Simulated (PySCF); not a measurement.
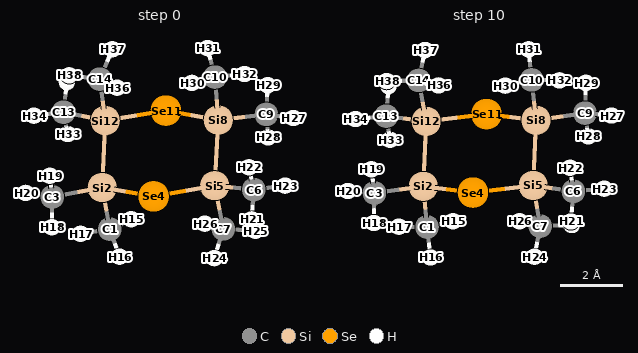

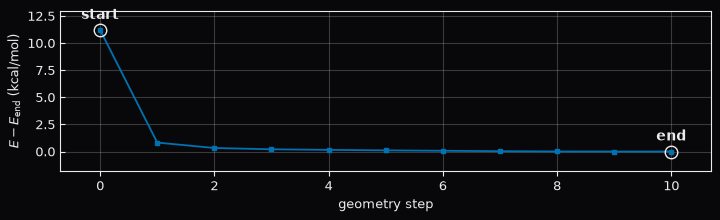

First and last geometry of a relaxation of C8H24Se2Si4, with the history of the run. A ball-and-stick model, seen at a tilt.

The start comes from GFN2-xTB. Its atoms were then displaced at random by about 0.01 Å.

The calculation used PySCF 2.14.0, density-fitted response routines, PBE0-D3(BJ)/def2-SVP geometry optimisation, gas phase. 

Q: What do the curves and the structures tell?

A: It converged. Over 10 geometry steps the energy falls by 11.2 kcal/mol. The atom that moves furthest after the best rigid fit is an H atom (0.32 Å). By element the largest moves are H 0.32 Å, C 0.18 Å, Se 0.13 Å, Si 0.09 Å. Among the contacts that change: Se–Si 2.374 → 2.304 Å, C–Si 1.943 → 1.886 Å, C–H 1.044 → 1.101 Å, C–H 1.065 → 1.100 Å. Among the angles between lasting bonds that change: C–Si–Se 108.5° → 112.7°, Se–Si–C 109.4° → 112.7°, Se–Si–Si 112.6° → 109.4°. The run took 22 min on 2 threads of Intel(R) Xeon(R) Platinum 8259CL CPU @ 2.50GHz (shared host).
